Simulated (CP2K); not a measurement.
# 4-ethynylpyridine: C 1s absorption

The C K edge of one free molecule of 4-ethynylpyridine (C₇H₅N), computed by linear-response time-dependent DFT in CP2K (PBE with 45 % exact exchange, aug-cc-pVDZ basis) at a relaxed geometry; the core level is corrected by the GW2X method. Each line is drawn as a Gaussian of 0.4 eV full width. Dashed lines mark the ionisation thresholds.

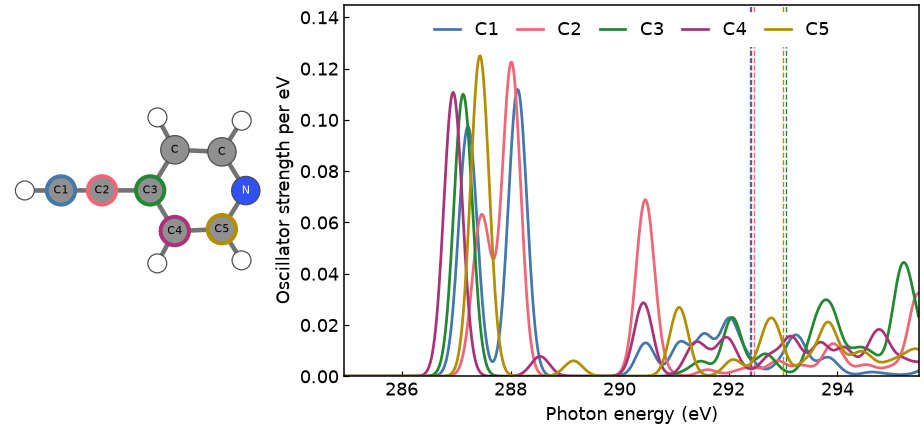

The first maxima lie at 286.9 eV for C4 (bonded to two C and H), 287.1 eV for C3 (bonded to three C), 287.2 eV for C1 (bonded to C and H), 287.4 eV for C5 (bonded to C, N and H) and 287.5 eV for C2 (bonded to two C). The levels of C5 and C3 are the deepest, with ionisation energies near 293.1 eV, against 292.4 eV for C1. C4 and C5 stand for several atoms each with the same bonds; the curves are for one atom. Against measured spectra such C 1s lines come out up to 2.5 eV too high, by how much varies from molecule to molecule. Vibrations aren't included. Past the threshold the finite basis replaces the continuum by separate lines, which shouldn't be read one by one.

Run time: 62 s on 2 threads of Arm Neoverse V1, shared host (CP2K, core-level spectrum, PBEh(45%), all-electron, C7H5N, 13 atoms, basis aug-cc-pVDZ).
